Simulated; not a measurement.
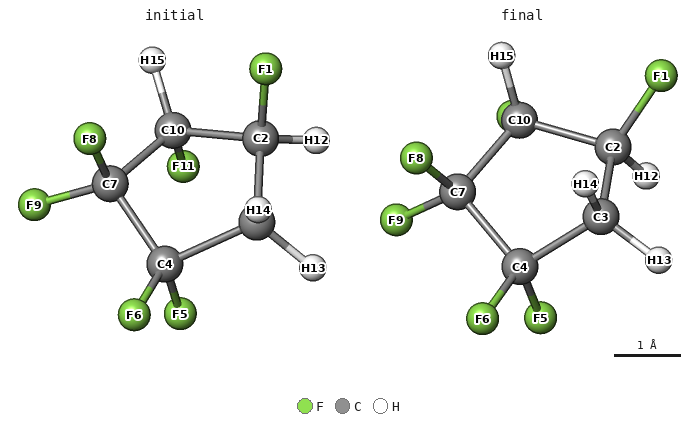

The structure of C$_{5}$H$_{4}$F$_{6}$ (coarse preliminary run) before (left) and after (right) a relaxation, at one scale.

A ball-and-stick model, seen at a tilt.

The start comes from a force field.

Method: RKS PBE-D4/def2-SVP. Settings: force threshold 0.03 eV/Å; at most 200 steps.

**What changed between the two?**

The energy falls by 13.9 kcal/mol in 16 accepted moves (18 points after the start). The largest force component goes from 5.1 to 0.02 eV/Å. The line search rejected the trial steps at points 13, 15 of the run, counted from 0. The largest move after the best rigid fit is that of F1, 0.91 Å. By element the largest moves are F 0.91 Å, H 0.70 Å, C 0.21 Å. Near-neighbour distances that change, for instance: C3–C4 1.609 → 1.521 Å, C4–F5 1.302 → 1.372 Å, C7–C10 1.495 → 1.554 Å, C4–C7 1.504 → 1.556 Å. Among the angles between lasting bonds that change: C3–C4–F6 107.1° → 114.6°, F5–C4–C7 114.6° → 107.7°, C4–C7–F8 112.7° → 107.3°.

The run behind this (15 atoms in its input) took 56 s of wall time on one NVIDIA H100 GPU, with 4 threads of AMD EPYC 7R13. The host and GPU were shared, and the program was a development build.
